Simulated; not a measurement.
# Lu4TlN: what a guessed cell relaxes into

Where does this trial cell of Lu4TlN go when cell and atoms are let free?

Method: DFT PBE, scalar-relativistic, plane waves, PAW.

### Step 1. The structure to begin with

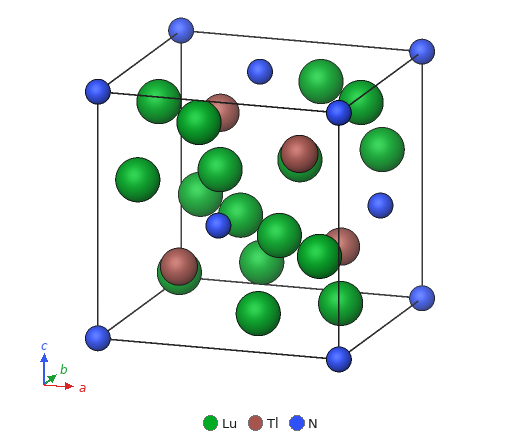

Start, viewed slightly off an axis; lutetium green, thallium brown, nitrogen blue. Atoms on the faces are drawn again on the opposite ones. The cell drawn here is the conventional one.

Coordinates:

```
Lu Tl N
1.0
     0.00000    3.98613    3.98613
     3.98613    0.00000    3.98613
     3.98613    3.98613    0.00000
Lu Tl N
4 1 1
Direct
  0.37700 0.37700 0.86900
  0.37700 0.86900 0.37700
  0.86900 0.37700 0.37700
  0.37700 0.37700 0.37700
  0.75000 0.75000 0.75000
  0.00000 0.00000 0.00000
```

The cell is invented: species swapped into a database cell of LuNi4Sn (F-43m, No. 216), with N on the Lu sites, Lu on the Ni sites and Tl on the Sn sites. Lengths come from tabulated atomic sizes and are only a guess.

### Step 2. A first look at the guess

input.yaml

```yaml
crystal:
  lattice:
    - [0.0, 3.98613272, 3.98613272]
    - [3.98613272, 0.0, 3.98613272]
    - [3.98613272, 3.98613272, 0.0]
  atoms:
    - { symbol: Lu, position: [0.37699999, 0.37699999, 0.86900002] }
    - { symbol: Lu, position: [0.37699999, 0.86900002, 0.37699999] }
    - { symbol: Lu, position: [0.86900002, 0.37699999, 0.37699999] }
    - { symbol: Lu, position: [0.37699999, 0.37699999, 0.37699999] }
    - { symbol: Tl, position: [0.75, 0.75, 0.75] }
    - { symbol: "N", position: [0.0, 0.0, 0.0] }
basis:
  ecutwfc: 420
kpoints:
  mp_grid: { grid: [4, 4, 4] }
hamiltonian:
  xc: pbe
scf:
  occupations: { method: gaussian, width: 0.1 }
  lower_state_search: "off"
output:
  forces: true
  stress: true
  eigenvalues: true
```

Launch:

```console
$ dft run input.yaml --threads 1 --pin off --max-ram 2048MiB --backend cpu --events-out ev --progress --plain --runs-dir out
```

Output, cut to the lines that bear on the results:

```text
[...]
SCF converged after 9 iterations
Free energy (F): -70750.244343 eV
[...]
E sigma→0 (E₀):  -70750.220266 eV
Entropy (-TS):   -0.048153 eV (-8.026 meV/atom)
Fermi energy:    15.398208 eV
[...]
--- Forces (eV/Å), atoms counted from 1 ---
  atom   1  Lu     0.63321673     0.63321673    -0.63321673
  atom   2  Lu     0.63321673    -0.63321673     0.63321673
  atom   3  Lu    -0.63321673     0.63321673     0.63321673
  atom   4  Lu    -0.63321673    -0.63321673    -0.63321673
  atom   5  Tl    -0.00000000     0.00000000     0.00000000
  atom   6  N     -0.00000000     0.00000000    -0.00000000
[...]
--- Stress (GPa, compression-positive) ---
       12.320768       0.000000      -0.000000
        0.000000      12.320768       0.000000
       -0.000000       0.000000      12.320768
  P = ⅓ Tr σ = 12.3208 GPa (123.208 kbar)
--- Band table (eV; the first three rows and the last of 8) ---
[...]
```

Wall time 9.5 s (1 thread of Arm Neoverse V1, shared host); peak memory 0.38 GiB.

Read-out: pressure 12.3 GPa, largest force 1.10 eV/Å, gap on this mesh none (metal). A cheap, loose relaxation comes first.

[end of part 1 of 3]
